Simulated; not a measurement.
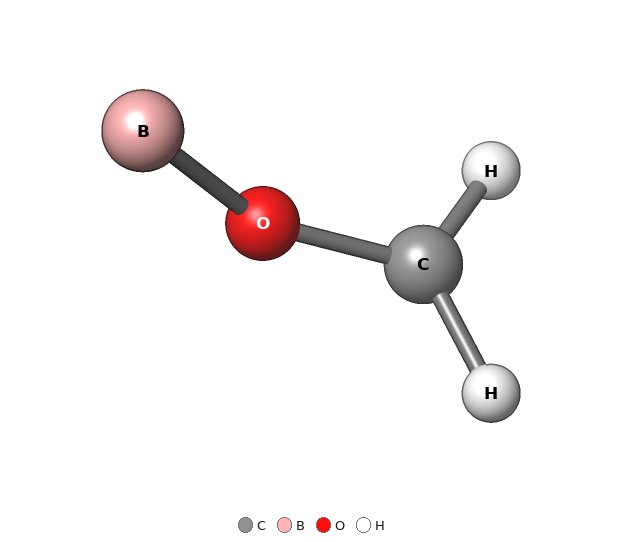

Charge +1, singlet. The computed structure is the end point of a PBE0-D4/def2-TZVP optimisation. No frequency run is at hand to confirm it as a minimum. Level of theory: RKS PBE0-D4/def2-TZVPP.

What does the calculation give?

The species is CH₂BO⁺.
- HOMO energy (Kohn–Sham orbital): −14.01 eV
- LUMO energy (Kohn–Sham orbital): −10.75 eV
- HOMO–LUMO gap: 3.27 eV

The PBE0-D4/def2-TZVPP run behind this (5 atoms in its input) needed 0.8 s (wall time) on 2 threads of Arm Neoverse V2. The host was shared, and the program was a development build.
